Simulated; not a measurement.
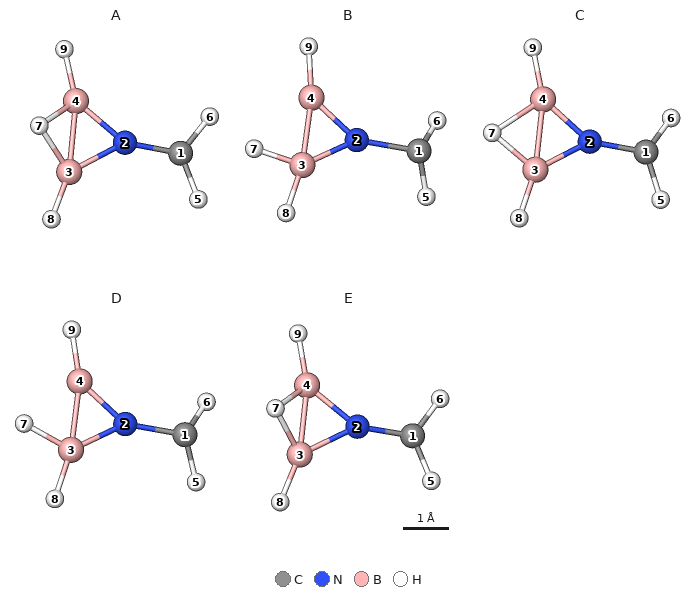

5 geometries from one relaxation of CH5B2N, in shuffled order. A ball-and-stick model, seen at a tilt.



All numbers below come from RKS PBE-D4/def2-SVP. Set-up: force threshold 0.03 eV/Å; at most 250 steps.

### Order the frames from highest to lowest energy.

B, D, C, A, E. They are steps 0, 1, 2, 4, 10, at +197.3 kJ/mol, +104.2 kJ/mol, +39.5 kJ/mol, +5.68 kJ/mol relative to the last. H7 moves most after the best rigid fit: 0.81 Å. By element the largest moves are H 0.81 Å, C 0.25 Å, B 0.23 Å, N 0.11 Å. Among the contacts that change: B4–H7 1.806 → 1.347 Å, B3–H7 1.150 → 1.347 Å, C1–N2 1.438 → 1.300 Å, N2–B3 1.400 → 1.470 Å. Bond angles that change, for instance: N2–B3–H7 136.2° → 96.8°, B4–B3–H7 80.8° → 53.4°, H7–B3–H8 88.6° → 114.2°. Over 7 accepted moves (10 points after the start) the energy falls by 197.3 kJ/mol. Largest force component: 3.6 eV/Å at the start, 0.007 eV/Å at the end. The line search rejected the trial steps at points 5, 7, 9 of the run, counted from 0. The run took 25 s on 2 threads of Intel Xeon Platinum 8259CL @ 2.50GHz (shared host).
